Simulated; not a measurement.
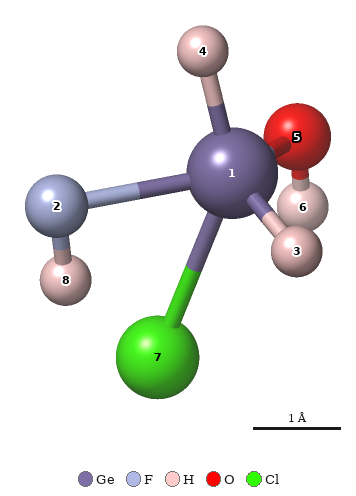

*The structure as given in the input (ball-and-stick view, seen at a tilt; atoms are numbered from 1 in the order of the input). Sticks mark near contacts.*

Bond lengths as drawn: Cl–Ge 2.59 Å, F–Ge 2.11 Å, F–H 1.06 Å, Ge–H 1.54 to 1.55 Å, Ge–O 1.78 Å and H–O 0.98 Å.

**Molecular dynamics of GeH₄ClOF (part 1 of 5)**

System: GeH₄ClOF.
Method: RKS PBE/def2-SVP.

It belongs to a series of runs on one base structure; here: dynamics from the highest image of the converged band. Figures and captions count atoms from 1; the log counts them from 0 in places.

**Input**
```yaml
crystal:
  periodic: [false, false, false]
  atoms:
    - { symbol: Ge, position_ang: [-0.04263, -0.18174, -0.036747] }
    - { symbol: F, position_ang: [0.366576, 0.223247, 1.994864] }
    - { symbol: H, position_ang: [1.337361, -0.079131, -0.721536] }
    - { symbol: H, position_ang: [-0.842435, 1.139304, 0.039956] }
    - { symbol: O, position_ang: [-1.292624, -1.260143, -0.706175] }
    - { symbol: H, position_ang: [-0.999539, -2.188123, -0.59524] }
    - { symbol: Cl, position_ang: [0.834546, -2.252885, 1.248231] }
    - { symbol: H, position_ang: [0.656445, -0.793528, 2.077445] }
basis:
  gaussian: { orbitals: def2-SVP }
hamiltonian:
  xc: pbe
md:
  timestep: 0.5
  n_steps: 200
  ensemble: nve
  temperature: 100.0
  initial_velocities: maxwell_boltzmann
  seed: 4595
```

Launched with:
```bash
dft run input.yaml --threads 2 --pin off --max-ram 3072MiB --backend cpu --events-out ev --progress --plain --runs-dir out
```

**Output**
```
Engine: dft, aarch64-unknown-linux-gnu
Functional definition: PBE
  parameter kappa = 0.804
  parameter beta = 0.06672455060314922
  exchange = pbe_x(kappa = kappa, mu = beta*pi^2/3)
  correlation = pbe_c(beta = beta)
1069 factors; their error is unknown
mean field evaluation 1: about -73830.8538 eV, gradient 6.3e1 eV
mean field evaluation 2: about -73762.4790 eV, gradient 1.7e2 eV
mean field evaluation 4: about -73837.1091 eV, gradient 1.7e1 eV
mean field evaluation 8: about -73837.5416 eV, gradient 8.8e-2 eV
mean field evaluation 16: about -73837.4773 eV, gradient 1.6e-5 eV
mean field -73837.47729086 eV, -2713.4772415994 hartree, gradient 1.6e-5 eV, S^2 0.000000; 0 other end points of the search recorded, 0 dependent functions left out
the calculation of the forces begins
reference -73837.47732156 eV, -2713.4772427277 hartree; 35, 35 occupied and 63, 63 virtual orbitals, 1069 factors
md step     0: t =     0.00 fs  T =   100.0 K  F+E_penalty+E_count = -73837.47729086 eV  E_kin = 0.077556 eV  conserved = -73837.39973486 eV  (27 SCF iters)
these checks for a lower state are left out or cut short: starts, cluster_reference, orbital_swaps, neighbouring_geometries, increment
1069 factors; their error is unknown
mean field -73837.47628619 eV, -2713.4772046785 hartree, gradient 1.3e-5 eV, S^2 0.000000; 0 other end points of the search recorded, 0 dependent functions left out
the calculation of the forces begins
reference -73837.47631684 eV, -2713.4772058047 hartree; 35, 35 occupied and 63, 63 virtual orbitals, 1069 factors
md step     1: t =     0.50 fs  T =    98.7 K  F+E_penalty+E_count = -73837.47628619 eV  E_kin = 0.076562 eV  conserved = -73837.39972468 eV  (29 SCF iters)
[... from here on the SCF iterations and repeated set-up lines of each step are left out, up to the last step ...]
md step     2: t =     1.00 fs  T =    95.1 K  F+E_penalty+E_count = -73837.47341412 eV  E_kin = 0.073717 eV  conserved = -73837.39969704 eV  (29 SCF iters)
md step     3: t =     1.50 fs  T =    89.5 K  F+E_penalty+E_count = -73837.46910840 eV  E_kin = 0.069450 eV  conserved = -73837.39965857 eV  (29 SCF iters)
md step     4: t =     2.00 fs  T =    83.0 K  F+E_penalty+E_count = -73837.46397418 eV  E_kin = 0.064356 eV  conserved = -73837.39961790 eV  (29 SCF iters)
md step     5: t =     2.50 fs  T =    76.2 K  F+E_penalty+E_count = -73837.45865326 eV  E_kin = 0.059070 eV  conserved = -73837.39958294 eV  (29 SCF iters)
md step     6: t =     3.00 fs  T =    69.8 K  F+E_penalty+E_count = -73837.45370130 eV  E_kin = 0.054143 eV  conserved = -73837.39955849 eV  (29 SCF iters)
md step     7: t =     3.50 fs  T =    64.4 K  F+E_penalty+E_count = -73837.44951144 eV  E_kin = 0.049966 eV  conserved = -73837.39954580 eV  (30 SCF iters)
md step     8: t =     4.00 fs  T =    60.3 K  F+E_penalty+E_count = -73837.44629308 eV  E_kin = 0.046750 eV  conserved = -73837.39954340 eV  (30 SCF iters)
md step     9: t =     4.50 fs  T =    57.4 K  F+E_penalty+E_count = -73837.44409269 eV  E_kin = 0.044544 eV  conserved = -73837.39954869 eV  (29 SCF iters)
md step    10: t =     5.00 fs  T =    55.8 K  F+E_penalty+E_count = -73837.44283307 eV  E_kin = 0.043274 eV  conserved = -73837.39955912 eV  (29 SCF iters)
md step    11: t =     5.50 fs  T =    55.2 K  F+E_penalty+E_count = -73837.44235153 eV  E_kin = 0.042779 eV  conserved = -73837.39957286 eV  (29 SCF iters)
md step    12: t =     6.00 fs  T =    55.2 K  F+E_penalty+E_count = -73837.44242818 eV  E_kin = 0.042840 eV  conserved = -73837.39958855 eV  (29 SCF iters)
md step    13: t =     6.50 fs  T =    55.7 K  F+E_penalty+E_count = -73837.44280686 eV  E_kin = 0.043202 eV  conserved = -73837.39960515 eV  (29 SCF iters)
md step    14: t =     7.00 fs  T =    56.2 K  F+E_penalty+E_count = -73837.44321442 eV  E_kin = 0.043594 eV  conserved = -73837.39962061 eV  (29 SCF iters)
md step    15: t =     7.50 fs  T =    56.4 K  F+E_penalty+E_count = -73837.44338945 eV  E_kin = 0.043757 eV  conserved = -73837.39963281 eV  (29 SCF iters)
md step    16: t =     8.00 fs  T =    56.1 K  F+E_penalty+E_count = -73837.44312002 eV  E_kin = 0.043481 eV  conserved = -73837.39963900 eV  (29 SCF iters)
md step    17: t =     8.50 fs  T =    55.0 K  F+E_penalty+E_count = -73837.44228990 eV  E_kin = 0.042653 eV  conserved = -73837.39963654 eV  (29 SCF iters)
md step    18: t =     9.00 fs  T =    53.2 K  F+E_penalty+E_count = -73837.44092089 eV  E_kin = 0.041297 eV  conserved = -73837.39962429 eV  (28 SCF iters)
md step    19: t =     9.50 fs  T =    51.0 K  F+E_penalty+E_count = -73837.43919295 eV  E_kin = 0.039589 eV  conserved = -73837.39960353 eV  (28 SCF iters)
md step    20: t =    10.00 fs  T =    48.8 K  F+E_penalty+E_count = -73837.43742500 eV  E_kin = 0.037847 eV  conserved = -73837.39957794 eV  (30 SCF iters)
md step    21: t =    10.50 fs  T =    47.0 K  F+E_penalty+E_count = -73837.43601170 eV  E_kin = 0.036458 eV  conserved = -73837.39955387 eV  (30 SCF iters)
md step    22: t =    11.00 fs  T =    46.1 K  F+E_penalty+E_count = -73837.43532536 eV  E_kin = 0.035788 eV  conserved = -73837.39953766 eV  (30 SCF iters)
md step    23: t =    11.50 fs  T =    46.5 K  F+E_penalty+E_count = -73837.43561704 eV  E_kin = 0.036084 eV  conserved = -73837.39953333 eV  (30 SCF iters)
md step    24: t =    12.00 fs  T =    48.2 K  F+E_penalty+E_count = -73837.43695333 eV  E_kin = 0.037413 eV  conserved = -73837.39954067 eV  (30 SCF iters)
md step    25: t =    12.50 fs  T =    51.1 K  F+E_penalty+E_count = -73837.43921556 eV  E_kin = 0.039659 eV  conserved = -73837.39955664 eV  (30 SCF iters)
md step    26: t =    13.00 fs  T =    54.9 K  F+E_penalty+E_count = -73837.44215430 eV  E_kin = 0.042579 eV  conserved = -73837.39957530 eV  (30 SCF iters)
md step    27: t =    13.50 fs  T =    59.2 K  F+E_penalty+E_count = -73837.44547689 eV  E_kin = 0.045885 eV  conserved = -73837.39959179 eV  (30 SCF iters)
md step    28: t =    14.00 fs  T =    63.6 K  F+E_penalty+E_count = -73837.44892440 eV  E_kin = 0.049321 eV  conserved = -73837.39960353 eV  (30 SCF iters)
md step    29: t =    14.50 fs  T =    68.0 K  F+E_penalty+E_count = -73837.45231236 eV  E_kin = 0.052702 eV  conserved = -73837.39961051 eV  (30 SCF iters)
md step    30: t =    15.00 fs  T =    72.1 K  F+E_penalty+E_count = -73837.45552902 eV  E_kin = 0.055914 eV  conserved = -73837.39961527 eV  (30 SCF iters)
md step    31: t =    15.50 fs  T =    75.9 K  F+E_penalty+E_count = -73837.45850139 eV  E_kin = 0.058881 eV  conserved = -73837.39961998 eV  (30 SCF iters)
md step    32: t =    16.00 fs  T =    79.3 K  F+E_penalty+E_count = -73837.46115799 eV  E_kin = 0.061531 eV  conserved = -73837.39962654 eV  (30 SCF iters)
md step    33: t =    16.50 fs  T =    82.2 K  F+E_penalty+E_count = -73837.46340384 eV  E_kin = 0.063770 eV  conserved = -73837.39963371 eV  (30 SCF iters)
md step    34: t =    17.00 fs  T =    84.4 K  F+E_penalty+E_count = -73837.46512916 eV  E_kin = 0.065489 eV  conserved = -73837.39963968 eV  (29 SCF iters)
md step    35: t =    17.50 fs  T =    85.9 K  F+E_penalty+E_count = -73837.46624209 eV  E_kin = 0.066601 eV  conserved = -73837.39964136 eV  (29 SCF iters)
md step    36: t =    18.00 fs  T =    86.5 K  F+E_penalty+E_count = -73837.46671777 eV  E_kin = 0.067082 eV  conserved = -73837.39963617 eV  (29 SCF iters)
md step    37: t =    18.50 fs  T =    86.4 K  F+E_penalty+E_count = -73837.46663843 eV  E_kin = 0.067015 eV  conserved = -73837.39962361 eV  (28 SCF iters)
md step    38: t =    19.00 fs  T =    85.9 K  F+E_penalty+E_count = -73837.46620059 eV  E_kin = 0.066594 eV  conserved = -73837.39960617 eV  (29 SCF iters)
md step    39: t =    19.50 fs  T =    85.2 K  F+E_penalty+E_count = -73837.46567578 eV  E_kin = 0.066087 eV  conserved = -73837.39958909 eV  (29 SCF iters)
md step    40: t =    20.00 fs  T =    84.8 K  F+E_penalty+E_count = -73837.46533108 eV  E_kin = 0.065753 eV  conserved = -73837.39957782 eV  (29 SCF iters)
md step    41: t =    20.50 fs  T =    84.8 K  F+E_penalty+E_count = -73837.46534139 eV  E_kin = 0.065765 eV  conserved = -73837.39957626 eV  (29 SCF iters)
md step    42: t =    21.00 fs  T =    85.3 K  F+E_penalty+E_count = -73837.46573190 eV  E_kin = 0.066148 eV  conserved = -73837.39958410 eV  (29 SCF iters)
md step    43: t =    21.50 fs  T =    86.1 K  F+E_penalty+E_count = -73837.46638320 eV  E_kin = 0.066786 eV  conserved = -73837.39959679 eV  (30 SCF iters)
md step    44: t =    22.00 fs  T =    87.0 K  F+E_penalty+E_count = -73837.46709928 eV  E_kin = 0.067492 eV  conserved = -73837.39960777 eV  (30 SCF iters)
md step    45: t =    22.50 fs  T =    87.8 K  F+E_penalty+E_count = -73837.46770729 eV  E_kin = 0.068095 eV  conserved = -73837.39961182 eV  (30 SCF iters)
md step    46: t =    23.00 fs  T =    88.4 K  F+E_penalty+E_count = -73837.46814211 eV  E_kin = 0.068536 eV  conserved = -73837.39960658 eV  (30 SCF iters)
md step    47: t =    23.50 fs  T =    88.8 K  F+E_penalty+E_count = -73837.46848236 eV  E_kin = 0.068889 eV  conserved = -73837.39959370 eV  (30 SCF iters)
md step    48: t =    24.00 fs  T =    89.4 K  F+E_penalty+E_count = -73837.46892560 eV  E_kin = 0.069348 eV  conserved = -73837.39957711 eV  (30 SCF iters)
md step    49: t =    24.50 fs  T =    90.5 K  F+E_penalty+E_count = -73837.46972235 eV  E_kin = 0.070160 eV  conserved = -73837.39956266 eV  (30 SCF iters)
md step    50: t =    25.00 fs  T =    92.2 K  F+E_penalty+E_count = -73837.47109420 eV  E_kin = 0.071540 eV  conserved = -73837.39955393 eV  (29 SCF iters)
md step    51: t =    25.50 fs  T =    94.9 K  F+E_penalty+E_count = -73837.47317463 eV  E_kin = 0.073622 eV  conserved = -73837.39955231 eV  (29 SCF iters)
md step    52: t =    26.00 fs  T =    98.5 K  F+E_penalty+E_count = -73837.47598702 eV  E_kin = 0.076431 eV  conserved = -73837.39955609 eV  (29 SCF iters)
md step    53: t =    26.50 fs  T =   103.0 K  F+E_penalty+E_count = -73837.47946719 eV  E_kin = 0.079905 eV  conserved = -73837.39956210 eV  (29 SCF iters)
md step    54: t =    27.00 fs  T =   108.2 K  F+E_penalty+E_count = -73837.48351400 eV  E_kin = 0.083947 eV  conserved = -73837.39956689 eV  (29 SCF iters)
md step    55: t =    27.50 fs  T =   114.1 K  F+E_penalty+E_count = -73837.48804366 eV  E_kin = 0.088475 eV  conserved = -73837.39956864 eV  (29 SCF iters)
md step    56: t =    28.00 fs  T =   120.5 K  F+E_penalty+E_count = -73837.49301801 eV  E_kin = 0.093449 eV  conserved = -73837.39956857 eV  (29 SCF iters)
md step    57: t =    28.50 fs  T =   127.5 K  F+E_penalty+E_count = -73837.49842752 eV  E_kin = 0.098856 eV  conserved = -73837.39957107 eV  (28 SCF iters)
md step    58: t =    29.00 fs  T =   134.9 K  F+E_penalty+E_count = -73837.50423069 eV  E_kin = 0.104651 eV  conserved = -73837.39957980 eV  (29 SCF iters)
md step    59: t =    29.50 fs  T =   142.7 K  F+E_penalty+E_count = -73837.51028626 eV  E_kin = 0.110688 eV  conserved = -73837.39959832 eV  (29 SCF iters)
md step    60: t =    30.00 fs  T =   150.5 K  F+E_penalty+E_count = -73837.51630955 eV  E_kin = 0.116684 eV  conserved = -73837.39962528 eV  (29 SCF iters)
md step    61: t =    30.50 fs  T =   157.6 K  F+E_penalty+E_count = -73837.52189522 eV  E_kin = 0.122240 eV  conserved = -73837.39965527 eV  (29 SCF iters)
md step    62: t =    31.00 fs  T =   163.7 K  F+E_penalty+E_count = -73837.52660318 eV  E_kin = 0.126923 eV  conserved = -73837.39968060 eV  (29 SCF iters)
md step    63: t =    31.50 fs  T =   168.1 K  F+E_penalty+E_count = -73837.53007853 eV  E_kin = 0.130384 eV  conserved = -73837.39969438 eV  (29 SCF iters)
md step    64: t =    32.00 fs  T =   170.8 K  F+E_penalty+E_count = -73837.53215830 eV  E_kin = 0.132466 eV  conserved = -73837.39969249 eV  (29 SCF iters)
md step    65: t =    32.50 fs  T =   171.8 K  F+E_penalty+E_count = -73837.53293003 eV  E_kin = 0.133254 eV  conserved = -73837.39967573 eV  (29 SCF iters)
md step    66: t =    33.00 fs  T =   171.6 K  F+E_penalty+E_count = -73837.53272247 eV  E_kin = 0.133076 eV  conserved = -73837.39964696 eV  (28 SCF iters)
md step    67: t =    33.50 fs  T =   170.8 K  F+E_penalty+E_count = -73837.53204706 eV  E_kin = 0.132435 eV  conserved = -73837.39961203 eV  (27 SCF iters)
md step    68: t =    34.00 fs  T =   170.1 K  F+E_penalty+E_count = -73837.53150540 eV  E_kin = 0.131929 eV  conserved = -73837.39957689 eV  (28 SCF iters)
md step    69: t =    34.50 fs  T =   170.4 K  F+E_penalty+E_count = -73837.53169350 eV  E_kin = 0.132147 eV  conserved = -73837.39954644 eV  (28 SCF iters)
md step    70: t =    35.00 fs  T =   172.3 K  F+E_penalty+E_count = -73837.53312138 eV  E_kin = 0.133597 eV  conserved = -73837.39952412 eV  (28 SCF iters)
md step    71: t =    35.50 fs  T =   176.2 K  F+E_penalty+E_count = -73837.53615833 eV  E_kin = 0.136646 eV  conserved = -73837.39951189 eV  (28 SCF iters)
md step    72: t =    36.00 fs  T =   182.4 K  F+E_penalty+E_count = -73837.54100478 eV  E_kin = 0.141494 eV  conserved = -73837.39951029 eV  (29 SCF iters)
md step    73: t =    36.50 fs  T =   191.0 K  F+E_penalty+E_count = -73837.54768569 eV  E_kin = 0.148166 eV  conserved = -73837.39951928 eV  (29 SCF iters)
md step    74: t =    37.00 fs  T =   201.8 K  F+E_penalty+E_count = -73837.55605458 eV  E_kin = 0.156516 eV  conserved = -73837.39953855 eV  (29 SCF iters)
md step    75: t =    37.50 fs  T =   214.3 K  F+E_penalty+E_count = -73837.56580101 eV  E_kin = 0.166233 eV  conserved = -73837.39956754 eV  (30 SCF iters)
md step    76: t =    38.00 fs  T =   228.0 K  F+E_penalty+E_count = -73837.57646140 eV  E_kin = 0.176857 eV  conserved = -73837.39960436 eV  (30 SCF iters)
md step    77: t =    38.50 fs  T =   242.1 K  F+E_penalty+E_count = -73837.58744683 eV  E_kin = 0.187801 eV  conserved = -73837.39964550 eV  (28 SCF iters)
md step    78: t =    39.00 fs  T =   255.8 K  F+E_penalty+E_count = -73837.59810085 eV  E_kin = 0.198416 eV  conserved = -73837.39968478 eV  (30 SCF iters)
md step    79: t =    39.50 fs  T =   268.3 K  F+E_penalty+E_count = -73837.60779614 eV  E_kin = 0.208082 eV  conserved = -73837.39971460 eV  (29 SCF iters)
md step    80: t =    40.00 fs  T =   278.9 K  F+E_penalty+E_count = -73837.61605363 eV  E_kin = 0.216326 eV  conserved = -73837.39972801 eV  (30 SCF iters)
md step    81: t =    40.50 fs  T =   287.4 K  F+E_penalty+E_count = -73837.62265053 eV  E_kin = 0.222929 eV  conserved = -73837.39972156 eV  (30 SCF iters)
md step    82: t =    41.00 fs  T =   294.0 K  F+E_penalty+E_count = -73837.62767792 eV  E_kin = 0.227981 eV  conserved = -73837.39969670 eV  (30 SCF iters)
md step    83: t =    41.50 fs  T =   299.0 K  F+E_penalty+E_count = -73837.63152421 eV  E_kin = 0.231866 eV  conserved = -73837.39965800 eV  (30 SCF iters)
md step    84: t =    42.00 fs  T =   303.2 K  F+E_penalty+E_count = -73837.63479325 eV  E_kin = 0.235179 eV  conserved = -73837.39961401 eV  (30 SCF iters)
md step    85: t =    42.50 fs  T =   307.7 K  F+E_penalty+E_count = -73837.63817535 eV  E_kin = 0.238602 eV  conserved = -73837.39957328 eV  (30 SCF iters)
md step    86: t =    43.00 fs  T =   313.0 K  F+E_penalty+E_count = -73837.64231436 eV  E_kin = 0.242772 eV  conserved = -73837.39954252 eV  (30 SCF iters)
md step    87: t =    43.50 fs  T =   320.0 K  F+E_penalty+E_count = -73837.64770224 eV  E_kin = 0.248177 eV  conserved = -73837.39952478 eV  (30 SCF iters)
md step    88: t =    44.00 fs  T =   328.9 K  F+E_penalty+E_count = -73837.65462472 eV  E_kin = 0.255105 eV  conserved = -73837.39951995 eV  (30 SCF iters)
md step    89: t =    44.50 fs  T =   339.9 K  F+E_penalty+E_count = -73837.66316111 eV  E_kin = 0.263635 eV  conserved = -73837.39952575 eV  (30 SCF iters)
md step    90: t =    45.00 fs  T =   352.9 K  F+E_penalty+E_count = -73837.67322526 eV  E_kin = 0.273687 eV  conserved = -73837.39953822 eV  (29 SCF iters)
md step    91: t =    45.50 fs  T =   367.6 K  F+E_penalty+E_count = -73837.68462557 eV  E_kin = 0.285071 eV  conserved = -73837.39955445 eV  (29 SCF iters)
md step    92: t =    46.00 fs  T =   383.6 K  F+E_penalty+E_count = -73837.69711098 eV  E_kin = 0.297537 eV  conserved = -73837.39957364 eV  (29 SCF iters)
md step    93: t =    46.50 fs  T =   400.7 K  F+E_penalty+E_count = -73837.71038234 eV  E_kin = 0.310784 eV  conserved = -73837.39959825 eV  (29 SCF iters)
md step    94: t =    47.00 fs  T =   418.3 K  F+E_penalty+E_count = -73837.72406275 eV  E_kin = 0.324432 eV  conserved = -73837.39963114 eV  (29 SCF iters)
md step    95: t =    47.50 fs  T =   435.8 K  F+E_penalty+E_count = -73837.73765502 eV  E_kin = 0.337981 eV  conserved = -73837.39967432 eV  (28 SCF iters)
md step    96: t =    48.00 fs  T =   452.3 K  F+E_penalty+E_count = -73837.75052163 eV  E_kin = 0.350797 eV  conserved = -73837.39972478 eV  (27 SCF iters)
md step    97: t =    48.50 fs  T =   467.0 K  F+E_penalty+E_count = -73837.76193189 eV  E_kin = 0.362158 eV  conserved = -73837.39977412 eV  (28 SCF iters)
md step    98: t =    49.00 fs  T =   478.9 K  F+E_penalty+E_count = -73837.77118884 eV  E_kin = 0.371378 eV  conserved = -73837.39981082 eV  (27 SCF iters)
md step    99: t =    49.50 fs  T =   487.4 K  F+E_penalty+E_count = -73837.77781239 eV  E_kin = 0.377990 eV  conserved = -73837.39982232 eV  (28 SCF iters)
md step   100: t =    50.00 fs  T =   492.5 K  F+E_penalty+E_count = -73837.78173033 eV  E_kin = 0.381930 eV  conserved = -73837.39979990 eV  (28 SCF iters)
md step   101: t =    50.50 fs  T =   494.7 K  F+E_penalty+E_count = -73837.78340714 eV  E_kin = 0.383665 eV  conserved = -73837.39974172 eV  (28 SCF iters)
md step   102: t =    51.00 fs  T =   495.4 K  F+E_penalty+E_count = -73837.78385179 eV  E_kin = 0.384195 eV  conserved = -73837.39965717 eV  (29 SCF iters)
md step   103: t =    51.50 fs  T =   496.3 K  F+E_penalty+E_count = -73837.78445893 eV  E_kin = 0.384893 eV  conserved = -73837.39956638 eV  (29 SCF iters)
md step   104: t =    52.00 fs  T =   499.2 K  F+E_penalty+E_count = -73837.78669044 eV  E_kin = 0.387195 eV  conserved = -73837.39949573 eV  (27 SCF iters)
md step   105: t =    52.50 fs  T =   505.7 K  F+E_penalty+E_count = -73837.79166777 eV  E_kin = 0.392199 eV  conserved = -73837.39946924 eV  (27 SCF iters)
md step   106: t =    53.00 fs  T =   516.2 K  F+E_penalty+E_count = -73837.79980856 eV  E_kin = 0.400310 eV  conserved = -73837.39949837 eV  (27 SCF iters)
md step   107: t =    53.50 fs  T =   530.0 K  F+E_penalty+E_count = -73837.81065835 eV  E_kin = 0.411083 eV  conserved = -73837.39957569 eV  (26 SCF iters)
md step   108: t =    54.00 fs  T =   545.8 K  F+E_penalty+E_count = -73837.82300723 eV  E_kin = 0.423330 eV  conserved = -73837.39967767 eV  (27 SCF iters)
md step   109: t =    54.50 fs  T =   561.5 K  F+E_penalty+E_count = -73837.83525587 eV  E_kin = 0.435482 eV  conserved = -73837.39977343 eV  (26 SCF iters)
md step   110: t =    55.00 fs  T =   575.1 K  F+E_penalty+E_count = -73837.84588757 eV  E_kin = 0.446050 eV  conserved = -73837.39983753 eV  (26 SCF iters)
md step   111: t =    55.50 fs  T =   585.4 K  F+E_penalty+E_count = -73837.85386167 eV  E_kin = 0.454004 eV  conserved = -73837.39985813 eV  (27 SCF iters)
md step   112: t =    56.00 fs  T =   591.8 K  F+E_penalty+E_count = -73837.85880467 eV  E_kin = 0.458967 eV  conserved = -73837.39983737 eV  (26 SCF iters)
md step   113: t =    56.50 fs  T =   594.7 K  F+E_penalty+E_count = -73837.86098505 eV  E_kin = 0.461197 eV  conserved = -73837.39978762 eV  (27 SCF iters)
```

Timing: the PBE/def2-SVP dynamics run behind this (8 atoms in its input) took 4.8 min of wall time on 2 threads of Arm Neoverse V2, with a peak memory of 0.14 GiB. The host was shared, and the program was a development build.
